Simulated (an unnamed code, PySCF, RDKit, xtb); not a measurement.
**GaGeH3F2: from the formula to a structure**

Given the formula GaGeH3F2 and nothing else, which arrangement of the atoms is the most stable in the gas at 298.15 K, and what are its properties?

The funnel: GFN2-xTB relaxations, single points with a density functional, relaxations at B3LYP/6-31G*, harmonic vibrations, and a last energy at a higher level. All values are calculated.

7 further runs of the same task are left out: 7 set aside as unsound or not needed.

**1. Drawing up candidates**

All bonding patterns within simple valence rules are listed by program: one Lewis structure each, at most two rings and one unusual centre or charged pair. O–O, O–halogen and N–halogen bonds and N–N–N chains are not drawn. That gives 6 candidates.

```csv
label,SMILES,spin
c048,[F][Ga]([F])[GeH3],singlet
c076,[F][Ge+]([F])[GaH3-],singlet
c371,[F][GeH]([F])[GaH2],singlet
c427,[F][GaH2-][GeH+][F],singlet
c527,[F][GaH-]([F])[GeH2+],singlet
c812,[F][GaH][GeH2][F],singlet
```

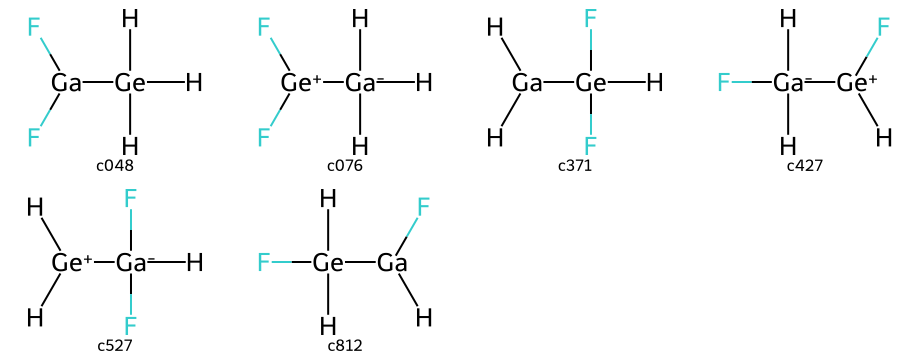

Structural formulas of the candidates.

Candidates are built by distance geometry, with a force field where one applies, in up to four conformers (letters a to d). 10 starts with atoms placed at random are added, to find patterns that the rules miss.

**2. First filter: tight binding**

All 24 starts are relaxed the same way. One of them, c031 (atoms placed at random), in full:

Contents of start.xyz:

```xyz
7
c031
F     -0.165650    -2.066240    -0.461430
F     -0.957820     1.596220     0.899160
Ga     1.128430     0.436870    -0.452440
Ge    -1.463720     1.363500    -0.723080
H      0.410940    -1.423060     0.052980
H     -0.887860     0.112210     0.530490
H     -0.684990    -0.173620    -1.616700
```

Started as:

```
xtb start.xyz --gfn 2 --opt
```

Output, cut to the lines that bear on the results:

```text
* xtb version 6.7.1
[...]
          :  # basis functions                  31          :
[...]
          :  # electrons                        24          :
[...]
          :  Hamiltonian                  GFN2-xTB          :
[...]
          :  net charge                          0          :
          :  unpaired electrons                  0          :
[...]
   *** convergence criteria satisfied after 14 iterations ***
[...]
   *** GEOMETRY OPTIMIZATION CONVERGED AFTER 94 ITERATIONS ***
[...]
   *** convergence criteria satisfied after 3 iterations ***
[...]
         ::                     SUMMARY                     ::
         :::::::::::::::::::::::::::::::::::::::::::::::::::::
         :: total energy             -14.287217300602 Eh    ::
         :: gradient norm              0.000693203492 Eh/a0 ::
         :: HOMO-LUMO gap              4.046243196781 eV    ::
         ::.................................................::
         :: SCC energy               -14.317448997652 Eh    ::
         :: -> isotropic ES            0.026165289728 Eh    ::
         :: -> anisotropic ES          0.004707374066 Eh    ::
         :: -> anisotropic XC          0.008145697707 Eh    ::
         :: -> dispersion             -0.004277730123 Eh    ::
         :: repulsion energy           0.030231697050 Eh    ::
         :: add. restraining           0.000000000000 Eh    ::
         :: total charge              -0.000000000000 e     ::
         :::::::::::::::::::::::::::::::::::::::::::::::::::::
[...]
        12        2.0000           -0.3729761             -10.1492 (HOMO)
        13                         -0.2242794              -6.1030 (LUMO)
[...]
          | TOTAL ENERGY              -14.287217300602 Eh   |
          | GRADIENT NORM               0.000693203492 Eh/α |
          | HOMO-LUMO GAP               4.046243196781 eV   |
           -------------------------------------------------
[...]
```

**3. Distinct minima at GFN2-xTB**

24 of the 24 relaxations converged; 2 ended on a minimum already found. 22 distinct structures remain:

```csv
label,start,SMILES after,spin,energy (kcal/mol),note
c426,random,[F]1[Ga][F][GeH]1.[H][H] ‡,singlet,-14.4,fell apart
c306,random,[F]1[Ga][F][GeH]1.[H][H] ‡,singlet,-13.8,fell apart
c031,random,[F]1[Ga][F][GeH]1.[H][H] ‡,singlet,-13.2,fell apart
c048b,drawn,[F][Ga]([F])[GeH3],singlet,0.0,
c371a,drawn,[F]1[GaH2][F][GeH]1 ‡,singlet,0.2,bonds changed
c700,random,[F][Ge]1[F][GaH3]1 ‡,singlet,4.9,
c993,random,[F][Ge][F][GaH3] ‡,singlet,5.2,
c546,random,[F][Ga]([F])[GeH].[H][H] ‡,singlet,12.8,fell apart
c527a,drawn,[F][GaH]([F])[GeH2] ‡,singlet,14.3,
c214,random,[F][Ge]([F])[GaH].[H][H] ‡,singlet,14.5,fell apart
c427c,drawn,[F][GaH2][GeH][F] ‡,singlet,14.6,
c427d,drawn,[F][GaH2][GeH][F] ‡,singlet,14.7,
c427a,drawn,[F][GaH2][GeH][F] ‡,singlet,14.7,
c427b,drawn,[F][GaH2][GeH][F] ‡,singlet,14.8,
c676,random,[FH].[F][Ga][GeH2] ‡,singlet,16.0,fell apart
c812c,drawn,[F][GaH][GeH2][F],singlet,18.5,
c076a,drawn,[F][Ge]([F])[GaH3] ‡,singlet,18.8,
c076b,drawn,[F][Ge]([F])[GaH3] ‡,singlet,18.9,
c812a,drawn,[F][GaH][GeH2][F],singlet,19.3,
c812d,drawn,[F][GaH][GeH2][F],singlet,20.4,
c517,random,[FH].[F][Ga].[GeH2] ‡,singlet,27.2,fell apart
c461,random,[FH].[F][Ga].[GeH2] ‡,singlet,27.8,fell apart
```

‡ marks the bonded skeleton alone, with all bonds drawn single: no Lewis structure was assigned that passes a check against the bond lengths.

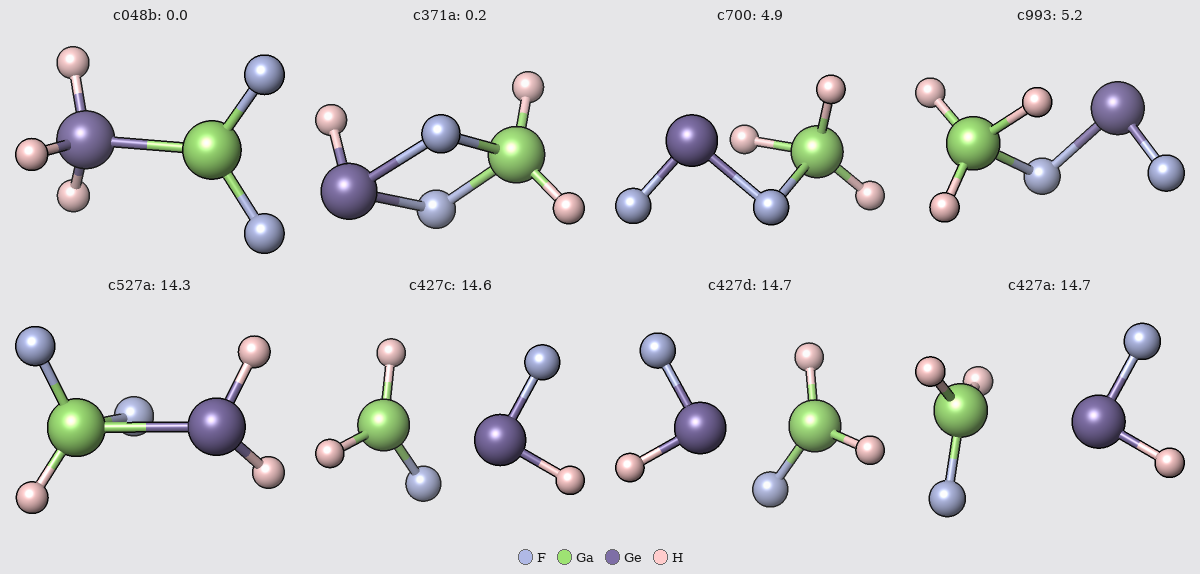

The 8 lowest minima that did not fall apart, with their GFN2-xTB energies in kcal/mol.

**4. Screening with a density functional**

A choice of the minima (the low ones first, few conformers of a pattern, up to a cap) and the lowest that fell apart get a single point at r2SCAN-D4/def2-SVP on the tight-binding geometry, and one at HF/STO-3G for comparison. The lowest singlets are also tried as triplets at the same geometry (label ending in t). Within 25 kcal/mol but not screened, among others: c427a, c427b, c812d. The first, c048b:

Contents of input.yaml:

```yaml
crystal:
  periodic: [false, false, false]
  atoms:
    - symbol: F
      position_ang: [2.225770, 1.393228, -1.154029]
    - symbol: F
      position_ang: [-0.589352, 1.973260, -1.679390]
    - symbol: Ga
      position_ang: [0.556799, 0.829737, -0.959988]
    - symbol: Ge
      position_ang: [-0.069173, -1.238432, 0.122155]
    - symbol: H
      position_ang: [1.021064, -2.252794, -0.062739]
    - symbol: H
      position_ang: [-0.278792, -1.002009, 1.591966]
    - symbol: H
      position_ang: [-1.344524, -1.751415, -0.478612]
basis:
  gaussian: {orbitals: def2-SVP}
hamiltonian: {xc: r2scan, dispersion: d4}
scf: {lower_state_search: off}
output: {orbitals: {seedname: orbitals}}
```

Started as:

```
dft run input.yaml --threads 1 --pin off --max-ram 2610MiB --events-out events.jsonl --progress --plain --runs-dir runs
```

Output, cut to the lines that bear on the results:

```text
Warning: RAYON_NUM_THREADS=1 ignored (pool sized by the plan → 1); use --threads N
Functional definition: r2SCAN
  name "r2SCAN"
[...]
1176 factors; their error is unknown
[...]
mean field -114360.62420310 eV, -4202.6754230489 hartree, gradient 9.2e-6 eV, S^2 0.000000; 0 other end points of the search recorded, 0 dependent functions left out
reference -114360.62421567 eV, -4202.6754235107 hartree; 42, 42 occupied and 65, 65 virtual orbitals, 1176 factors
Total energy: -114360.65286954 eV, -4202.6764765208 hartree
Checks for a lower state left out: stability, starts, cluster_reference, orbital_swaps, neighbouring_geometries, increment
```

It took 2.3 s on 1 thread of Intel Xeon at 2.70GHz, shared host.

Relative energies in kcal/mol, each column from its lowest structure that stays in one piece:

```csv
label,SMILES,spin,GFN2-xTB,HF/STO-3G,r2SCAN-D4/def2-SVP
c048b,[F][Ga]([F])[GeH3],singlet,0.0,0.0,0.0
c371a,[F]1[GaH2][F][GeH]1 ‡,singlet,0.2,22.5,14.0
c812c,[F][GaH][GeH2][F],singlet,18.5,15.8,15.8
c812a,[F][GaH][GeH2][F],singlet,19.3,16.3,16.8
c993,[F][Ge][F][GaH3] ‡,singlet,5.2,47.4,20.3
c700,[F][Ge]1[F][GaH3]1 ‡,singlet,4.9,54.1,25.4
c527a,[F][GaH]([F])[GeH2] ‡,singlet,14.3,51.5,28.6
c426,[F]1[Ga][F][GeH]1.[H][H] ‡,singlet,-14.4,119.8,34.0
c076b,[F][Ge]([F])[GaH3] ‡,singlet,18.9,55.7,38.1
c076a,[F][Ge]([F])[GaH3] ‡,singlet,18.8,56.8,38.7
c427d,[F][GaH2][GeH][F] ‡,singlet,14.7,66.6,42.4
c427c,[F][GaH2][GeH][F] ‡,singlet,14.6,65.9,42.6
c371at,[F]1[GaH2][F][GeH]1 ‡,triplet,–,–,82.6
c812ct,[F][GaH][GeH2][F],triplet,–,–,109.8
c048bt,[F][Ga]([F])[GeH3],triplet,–,–,118.3
```

‡ marks the bonded skeleton alone, with all bonds drawn single: no Lewis structure was assigned that passes a check against the bond lengths.

Measured from c048b, GFN2-xTB misplaces c427c by 28 kcal/mol against r2SCAN-D4/def2-SVP, so minima dropped on its energies alone could hide the lowest isomer.

**5. A second chance for lost patterns**

Some ordinary bonding patterns rearranged or fell apart under GFN2-xTB. Their starts are relaxed at r2SCAN-D4/def2-SVP instead (label ending in r). The first, c371ar:

Contents of input.yaml:

```yaml
basis:
  gaussian:
    orbitals: def2-SVP
crystal:
  periodic: [false, false, false]
  atoms:
    - {symbol: F, position_ang: [-1.264315, 1.284680, 0.112069]}
    - {symbol: F, position_ang: [-2.271542, -0.285037, 2.327327]}
    - {symbol: Ga, position_ang: [0.733607, -1.554500, 1.017214]}
    - {symbol: Ge, position_ang: [-0.896646, 0.334709, 1.538584]}
    - {symbol: H, position_ang: [0.072612, 1.088959, 2.512568]}
    - {symbol: H, position_ang: [0.432696, -2.718284, 1.988887]}
    - {symbol: H, position_ang: [0.388949, -2.084239, -0.412578]}
total_charge: 0
hamiltonian:
  xc: r2scan
  dispersion: d4
scf:
  lower_state_search: off
relax:
  f_tol: 0.01
output: {orbitals: {seedname: orbitals}}
```

Started as:

```
dft run input.yaml --threads 1 --pin off --max-ram 2610MiB --events-out events.jsonl --progress --plain --runs-dir runs
```

Output, cut to the lines that bear on the results:

```text
Warning: RAYON_NUM_THREADS=1 ignored (pool sized by the plan → 1); use --threads N
[...]
[... 2 set-up lines as earlier in the session ...]
[...]
1176 factors; their error is unknown
[...]
mean field -114358.15661457 eV, -4202.5847408429 hartree, gradient 3.0e-6 eV, S^2 0.000000; 0 other end points of the search recorded, 0 dependent functions left out
[...]
reference -114358.15662601 eV, -4202.5847412632 hartree; 42, 42 occupied and 65, 65 virtual orbitals, 1176 factors
[...]
Atom 3 at    -0.761615     0.296807     1.648903 Å, force     0.005007     0.000822     0.001493 eV/Å
Atom 4 at    -0.390761     1.170783     2.862893 Å, force    -0.000136    -0.001979    -0.001638 eV/Å
Atom 5 at     1.392140    -2.481494     1.864672 Å, force    -0.006636     0.004691    -0.005357 eV/Å
Atom 6 at    -0.177478    -2.422614    -0.376731 Å, force     0.001433     0.003879     0.007275 eV/Å
Dipole moment:     0.492369    -0.367174     0.212041 e Å
Checks for a lower state left out: stability, starts, cluster_reference, orbital_swaps, neighbouring_geometries, increment
```

It took 2.1 min on 1 thread of Intel Xeon at 2.70GHz, shared host.

Energies at r2SCAN-D4/def2-SVP after that relaxation, from the lowest structure of the screen (which was not relaxed at this level):

```csv
label,SMILES,spin,energy (kcal/mol)
c371ar,[F][GeH]([F])[GaH2],singlet,21.6
```

**6. Refinement at B3LYP/6-31G***

4 candidates are relaxed at B3LYP/6-31G* (chosen among the lowest in one piece). The first, c048b:

Contents of input.yaml:

```yaml
crystal:
  periodic: [false, false, false]
  atoms:
    - {symbol: F, position_ang: [2.225770, 1.393228, -1.154029]}
    - {symbol: F, position_ang: [-0.589352, 1.973260, -1.679390]}
    - {symbol: Ga, position_ang: [0.556799, 0.829737, -0.959988]}
    - {symbol: Ge, position_ang: [-0.069173, -1.238432, 0.122155]}
    - {symbol: H, position_ang: [1.021064, -2.252794, -0.062739]}
    - {symbol: H, position_ang: [-0.278792, -1.002009, 1.591966]}
    - {symbol: H, position_ang: [-1.344524, -1.751415, -0.478612]}
basis:
  gaussian:
    orbitals: 6-31G_st_-spherical.json
relax:
  f_tol: 0.003
scf:
  lower_state_search: off
hamiltonian:
  xc: {name: B3LYP}
```

The basis set 6-31G* is read from a file made from the Basis Set Exchange's data (not shown).

Started as:

```
dft run input.yaml --threads 1 --pin off --max-ram 2610MiB --events-out events.jsonl --progress --plain --runs-dir runs
```

Output, cut to the lines that bear on the results:

```text
Warning: RAYON_NUM_THREADS=1 ignored (pool sized by the plan → 1); use --threads N
[...]
Functional definition: B3LYP
  name "B3LYP"
[...]
1052 factors; integrals over basis functions are off by at most 3.3e-4 eV
[...]
mean field -114368.28821447 eV, -4202.9570702718 hartree, gradient 3.0e-6 eV, S^2 0.000000; 0 other end points of the search recorded, 0 dependent functions left out
[...]
Atom 3 at    -0.073663    -1.255453     0.122764 Å, force    -0.000043    -0.000031     0.000150 eV/Å
Atom 4 at     1.053783    -2.289169    -0.066162 Å, force    -0.000010    -0.000026     0.000028 eV/Å
Atom 5 at    -0.278628    -0.975749     1.626193 Å, force     0.000007    -0.000098    -0.000085 eV/Å
Atom 6 at    -1.386886    -1.774003    -0.495154 Å, force    -0.000013    -0.000025     0.000029 eV/Å
Dipole moment:    -0.194970    -0.645952     0.331358 e Å
Checks for a lower state left out: stability, starts, cluster_reference, orbital_swaps, neighbouring_geometries, increment
```

Wall time 51 s (1 thread of Intel Xeon at 2.70GHz, shared host).

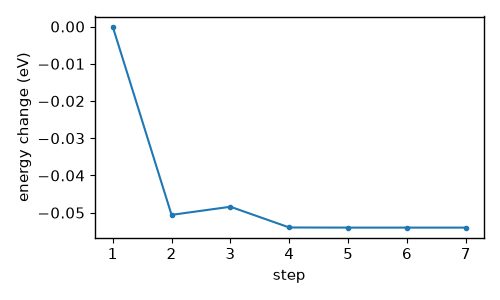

Energy along the run, all evaluated steps.

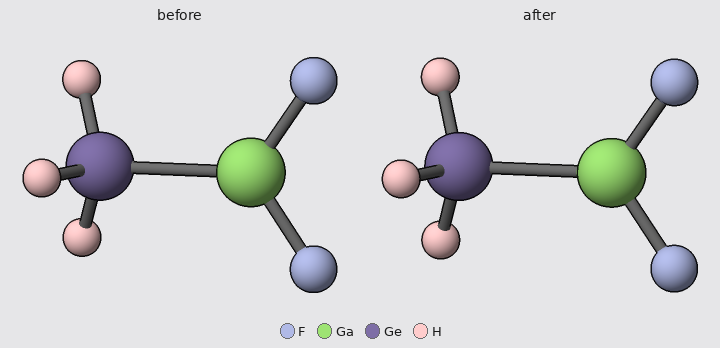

Before and after, at one scale.

After the run. Bond lengths: F1–Ga3 1.760 Å, F2–Ga3 1.760 Å, Ga3–Ge4 2.447 Å, Ge4–H5 1.541 Å, Ge4–H6 1.543 Å, Ge4–H7 1.541 Å. Angles: F1–Ga3–F2 110.2°, F1–Ga3–Ge4 124.9°, F2–Ga3–Ge4 124.9°, Ga3–Ge4–H5 109.2°, Ga3–Ge4–H6 108.4°, Ga3–Ge4–H7 109.2°, H5–Ge4–H6 109.8°, H5–Ge4–H7 110.4°, H6–Ge4–H7 109.8°.

**7. After refinement**

```csv
label,spin,r2SCAN-D4/def2-SVP (kcal/mol),"B3LYP/6-31G*, relaxed (kcal/mol)",time,note
c048b,singlet,0.0,0.0,51 s,
c371a,singlet,14.0,4.2,50 s,
c812c,singlet,15.8,13.9,48 s,
c812a,singlet,16.8,13.9,2.3 min,same minimum as c812c
```

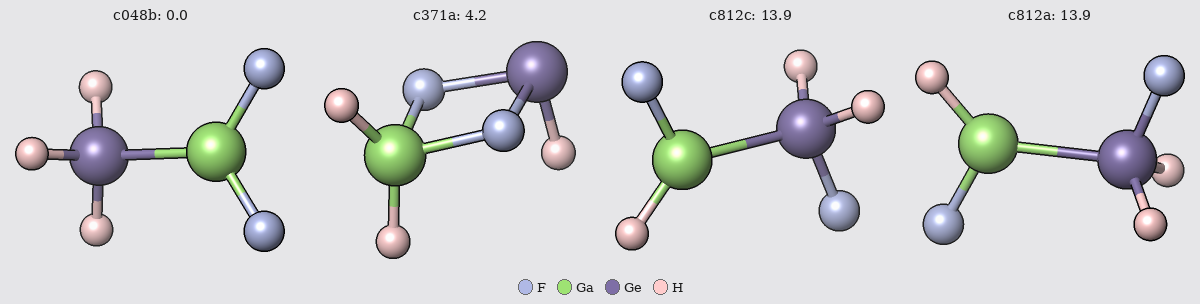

The relaxed structures, with energies at B3LYP/6-31G* in kcal/mol.

**8. Are they minima? Harmonic frequencies**

The lowest few in one piece go on as finalists. Harmonic vibrations at B3LYP/6-31G* test each finalist and give the zero-point energy and the thermal terms. The first, c048b:

Contents of input.yaml:

```yaml
basis:
  gaussian: {orbitals: 6-31G_st_-spherical.json}
crystal:
  periodic: [false, false, false]
  atoms:
    - {symbol: F, position_ang: [2.213176, 1.417289, -1.157890]}
    - {symbol: F, position_ang: [-0.567560, 1.990273, -1.677030]}
    - {symbol: Ga, position_ang: [0.561571, 0.838387, -0.973358]}
    - {symbol: Ge, position_ang: [-0.073663, -1.255453, 0.122764]}
    - {symbol: H, position_ang: [1.053783, -2.289169, -0.066162]}
    - {symbol: H, position_ang: [-0.278628, -0.975749, 1.626193]}
    - {symbol: H, position_ang: [-1.386886, -1.774003, -0.495154]}
hamiltonian: {xc: {name: B3LYP}}
scf: {lower_state_search: "off"}
phonons: {}
```

The basis set 6-31G* is read from a file made from the Basis Set Exchange's data (not shown).

Started as:

```
dft run input.yaml --threads 1 --pin off --max-ram 2610MiB --events-out events.jsonl --progress --plain --runs-dir runs
```

Output, cut to the lines that bear on the results:

```text
Warning: RAYON_NUM_THREADS=1 ignored (pool sized by the plan → 1); use --threads N
[... 2 set-up lines as earlier in the session ...]
[...]
1053 factors; integrals over basis functions are off by at most 3.2e-4 eV
[...]
mean field -114368.34223010 eV, -4202.9590553094 hartree, gradient 5.3e-6 eV, S^2 0.000000; 0 other end points of the search recorded, 0 dependent functions left out
[...]
reference -114368.34251888 eV, -4202.9590659220 hartree; 42, 42 occupied and 56, 56 virtual orbitals, 1053 factors
[...]
WARN: phonons: modes at or below zero, which the zero-point energy, F, S and C_V leave out: 1, the lowest at -7.85 cm⁻¹. A minimum has none, and a first-order saddle one
[...]
Atom 4 at     1.053783    -2.289169    -0.066162 Å, force    -0.000015    -0.000021     0.000029 eV/Å
Atom 5 at    -0.278628    -0.975749     1.626193 Å, force     0.000005    -0.000095    -0.000074 eV/Å
Atom 6 at    -1.386886    -1.774003    -0.495154 Å, force    -0.000008    -0.000023     0.000031 eV/Å
Dipole moment:    -0.194970    -0.645953     0.331359 e Å
Vibrations: -7.85 96.24 138.66 187.21 258.28 452.25 463.26 666.48 690.48 779.08 872.28 872.40 2125.07 2145.22 2151.83 cm⁻¹, zero-point energy 0.737628 eV
Checks for a lower state left out: stability, starts, cluster_reference, orbital_swaps, neighbouring_geometries, increment
```

Wall time 3.1 min (1 thread of Intel Xeon at 2.70GHz, shared host).

**9. Zero-point energy and free-energy terms**

At 298.15 K and 1 atm, ideal gas, rigid rotor and harmonic oscillator:

```csv
label,SMILES,spin,point group,lowest mode (cm⁻¹),zero-point (kcal/mol),G − E (kcal/mol)
c048b,[F][Ga]([F])[GeH3],singlet,Cs,8i,17.0,-3.1
c371a,[F]1[GaH2][F][GeH]1 ‡,singlet,Cs,78,16.3,-3.5
c812c,[F][GaH][GeH2][F],singlet,Cs,30,16.7,-4.4
```

‡ marks the bonded skeleton alone, with all bonds drawn single: no Lewis structure was assigned that passes a check against the bond lengths.

c048b keeps an imaginary mode, a small one that points to a nearly free motion; the harmonic terms are rough for it.

**10. The final energy**

Each finalist gets a single point at CCSD(T)/def2-SVP + MP2/def2-TZVPP - MP2/def2-SVP.

c048b, CCSD(T)/def2-SVP:

input.yaml: that of step 8 with these lines changed.

```diff
@@ -1,3 +1 @@
-basis:
-  gaussian: {orbitals: 6-31G_st_-spherical.json}
 crystal:
@@ -12,4 +10,5 @@
     - {symbol: H, position_ang: [-1.386886, -1.774003, -0.495154]}
-hamiltonian: {xc: {name: B3LYP}}
-scf: {lower_state_search: "off"}
-phonons: {}
+basis:
+  gaussian: {orbitals: def2-SVP}
+total_charge: 0
+correlation: {method: ccsd_t, frozen_orbitals: {H: 0, F: 1, Ge: 9, Ga: 9}}
```

Started as:

```
dft run input.yaml --threads 1 --pin off --max-ram 2610MiB --events-out events.jsonl --progress --plain --runs-dir runs
```

Output, cut to the lines that bear on the results:

```text
Warning: RAYON_NUM_THREADS=1 ignored (pool sized by the plan → 1); use --threads N
Functional definition: HF
  name "HF"
[...]
1042 factors; integrals over basis functions are off by at most 1.3e-3 eV
[...]
mean field -114251.36253757 eV, -4198.6601309008 hartree, gradient 2.3e-6 eV, S^2 0.000000; 0 other end points of the search recorded, 0 dependent functions left out
20 core orbitals not correlated: weight in the atoms' cores, before any rotation towards them, 1.000 or more for the frozen orbitals, at most 0.000 for the correlated occupied ones
reference -114251.36253757 eV, -4198.6601309008 hartree; 22, 22 occupied and 65, 65 virtual orbitals, 1042 factors
second order -22.22719255 eV of doubles, -0.00000000 eV of singles
cycle   1  -21.50906834 eV  change    7.2e-1 eV  update   1.3e-1
[...]
cycle   9  -22.32380484 eV  change   -2.1e-5 eV  update   2.8e-5
perturbative correction -0.52996480 eV, -0.0194758473 hartree
Total energy: -114274.21630722 eV, -4199.4999914445 hartree
```

It took 23 s on 1 thread of Intel Xeon at 2.70GHz, shared host.

**11. c048b at MP2/def2-TZVPP**

input.yaml: that of step 10 with these lines changed.

```diff
@@ -11,4 +11,6 @@
 basis:
-  gaussian: {orbitals: def2-SVP}
-total_charge: 0
-correlation: {method: ccsd_t, frozen_orbitals: {H: 0, F: 1, Ge: 9, Ga: 9}}
+  gaussian:
+    orbitals: def2-TZVPP
+correlation:
+  method: mp2
+  frozen_orbitals: {H: 0, F: 1, Ge: 9, Ga: 9}
```

Started as:

```
dft run input.yaml --threads 1 --pin off --max-ram 2610MiB --events-out events.jsonl --progress --plain --runs-dir runs
```

Output, cut to the lines that bear on the results:

```text
Warning: RAYON_NUM_THREADS=1 ignored (pool sized by the plan → 1); use --threads N
[... 2 set-up lines as earlier in the session ...]
[...]
1282 factors; integrals over basis functions are off by at most 1.1e-3 eV
[...]
mean field -114272.31008396 eV, -4199.4299390317 hartree, gradient 2.3e-6 eV, S^2 0.000000; 0 other end points of the search recorded, 0 dependent functions left out
20 core orbitals not correlated: weight in the atoms' cores, before any rotation towards them, 1.000 or more for the frozen orbitals, at most 0.000 for the correlated occupied ones
reference -114272.31008396 eV, -4199.4299390317 hartree; 22, 22 occupied and 158, 158 virtual orbitals, 1282 factors
second order -26.80628010 eV of doubles, -0.00000000 eV of singles
Total energy: -114299.11636406 eV, -4200.4150516555 hartree
```

Run time: 9 s. Hardware: 1 thread of Intel Xeon at 2.70GHz, shared host.

[end of part 1 of 2]
